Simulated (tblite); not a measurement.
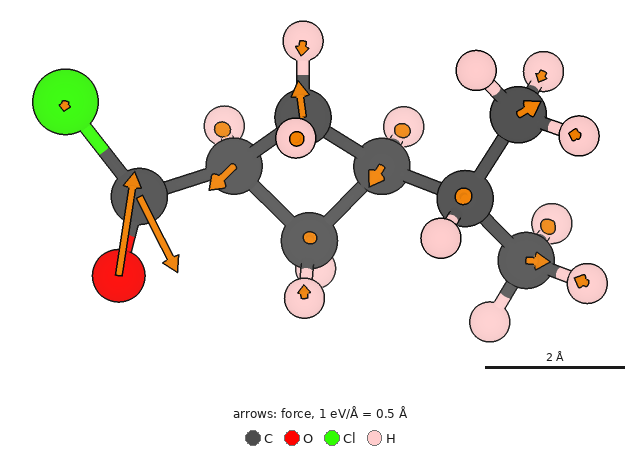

Starting geometry of C$_{8}$H$_{13}$ClO with the computed forces as orange arrows. The picture is a ball-and-stick view, seen at a tilt.

The calculation used tblite, GFN2-xTB geometry optimisation, gas phase. 

What follows when this structure is relaxed?

Answer. It isn't relaxed: the largest force vector, on the O atom, is 3.14 eV/Å. The final displacements have little in common with the starting forces (cosine between the two patterns 0.13). Over 81 geometry steps the energy falls by 0.321 eV. The largest move after the best rigid fit is that of the O atom, 0.69 Å. Largest moves by element: O 0.69 Å, Cl 0.56 Å, H 0.44 Å, C 0.41 Å. Near-neighbour distances that change, for instance: C–C 1.558 → 1.484 Å, C–O 1.224 → 1.184 Å, C–Cl 1.746 → 1.782 Å, C–H 1.108 → 1.089 Å. Among the angles between lasting bonds that change: O–C–Cl 124.4° → 119.6°, C–C–O 125.0° → 129.3°, C–C–C 117.5° → 113.4°.
